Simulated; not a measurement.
## C4Co: a changed input and its effect

System: C4Co, multiplicity 2.
Method of run 1: UKS PBE0-D4/def2-TZVP.

The geometry comes from this level: r2SCAN-D4/def2-SVP. Text and figures count atoms from 1; the logs count them from 0 in places.

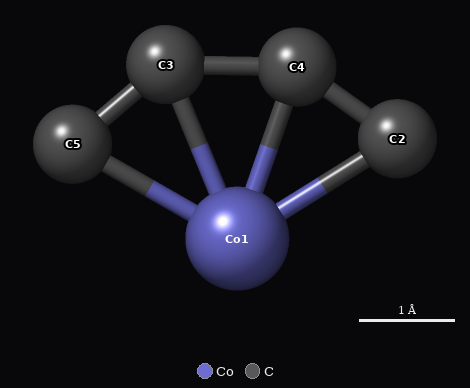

**Figure 1.** The structure (ball-and-stick view, seen at a tilt; atoms are numbered from 1 in the order of the input). Sticks mark near contacts.

**Input, run 1**
```yaml
crystal:
  periodic: [false, false, false]
  atoms:
    - {symbol: Co, position_ang: [-1.121864, -0.185496, 0.032420]}
    - {symbol: C, position_ang: [0.147512, -1.672766, 0.384866]}
    - {symbol: C, position_ang: [0.592692, 0.787130, -0.175221]}
    - {symbol: C, position_ang: [0.752842, -0.550364, 0.134126]}
    - {symbol: C, position_ang: [-0.371182, 1.621496, -0.376201]}
basis:
  gaussian: {orbitals: def2-TZVP, initial_orbitals: start.molden}
magnetization: {spin_polarized: true, initial_magnetization: 1}
hamiltonian: {xc: pbe0, dispersion: d4}
scf: {omitted_lower_state_checks: [starts]}
output: {orbitals: {seedname: orbitals}}
```

Launched with:
```bash
dft run in.yaml --threads 4 --pin off --events-out ev --progress --plain --max-ram 8704MiB
```

Hardware: 4 threads of Arm Neoverse N1, 77 GiB of memory available, shared host.

**Output (run 1)**
```
Functional definition: PBE0
  parameter a = 0.25
  parameter kappa = 0.804
  parameter beta = 0.06672455060314922
  exchange = (1 - a)*pbe_x(kappa = kappa, mu = beta*pi^2/3) + a*exact_x
  correlation = pbe_c(beta = beta)
these checks for a lower state are left out or cut short: starts
1255 factors; their error is unknown
mean field evaluation 1: about -41754.4409 eV, gradient 8.4e1 eV
mean field evaluation 2: about -41757.2653 eV, gradient 3.3e0 eV
mean field evaluation 4: about -41757.5200 eV, gradient 3.0e-1 eV
mean field evaluation 8: about -41757.5209 eV, gradient 1.5e-4 eV
mean field -41757.52085086 eV, -1534.5605870050 hartree, gradient 4.8e-6 eV, S^2 1.458272; 0 other end points of the search recorded, 0 dependent functions left out
reference -41757.52087900 eV, -1534.5605880392 hartree; 26, 25 occupied and 143, 144 virtual orbitals, 1255 factors
Total energy: -41757.63741657 eV, -1534.5648707158 hartree
Checks for a lower state left out: starts
```

For run 2 the input was changed thus:
```diff
-hamiltonian: {xc: pbe0, dispersion: d4}
+correlation: {method: mp2}
```

What does this change do to the results?

The total energies belong to different models, so their difference says nothing on which is more stable or more accurate. The HOMO goes from −7.22 to −9.85 eV. The LUMO goes from −4.14 to −0.25 eV. On the same kind of shared host run 2 took about 1.8 times as long.

**Output (run 2)**
```
Functional definition: HF
  exchange = exact_x
  correlation = 0
these checks for a lower state are left out or cut short: starts
1225 factors; integrals over basis functions are off by at most 8.2e-4 eV
mean field evaluation 1: about -41701.3314 eV, gradient 2.2e1 eV
mean field evaluation 2: about -41703.4855 eV, gradient 2.2e0 eV
mean field evaluation 4: about -41704.2045 eV, gradient 1.7e0 eV
mean field evaluation 8: about -41704.3138 eV, gradient 2.2e-2 eV
mean field evaluation 16: about -41704.3139 eV, gradient 8.6e-4 eV
mean field evaluation 32: about -41704.3149 eV, gradient 2.9e-6 eV
mean field -41704.31485223 eV, -1532.6053026196 hartree, gradient 2.9e-6 eV, S^2 2.871788; 0 other end points of the search recorded, 0 dependent functions left out
9 core orbitals not correlated: weight in the atoms' cores, before any rotation towards them, 1.000 or more for the frozen orbitals, at most 0.000 for the correlated occupied ones
reference -41704.31485223 eV, -1532.6053026196 hartree; 17, 16 occupied and 143, 144 virtual orbitals, 1225 factors
second order -28.06415272 eV of doubles, -0.00000000 eV of singles
Total energy: -41732.37900495 eV, -1533.6366412096 hartree
Checks for a lower state left out: starts
```

**The two runs side by side**

| quantity | run 1 | run 2 |
| --- | --- | --- |
| outcome | converged | converged |
| total energy (hartree) | −1534.564871 | −1533.636641 |
| HOMO (eV) | −7.22 | −9.85 |
| LUMO (eV) | −4.14 | −0.25 |
| ⟨S²⟩ | 1.458 | 2.872 |
| basis functions | 169 | 169 |
| wall time (shared host) | 20 s | 36 s |

For run 1: ⟨S²⟩ is 1.46 against 0.75 for a pure state: the solution is spin-contaminated. For run 2: ⟨S²⟩ is 2.87 against 0.75 for a pure state: the solution is spin-contaminated.
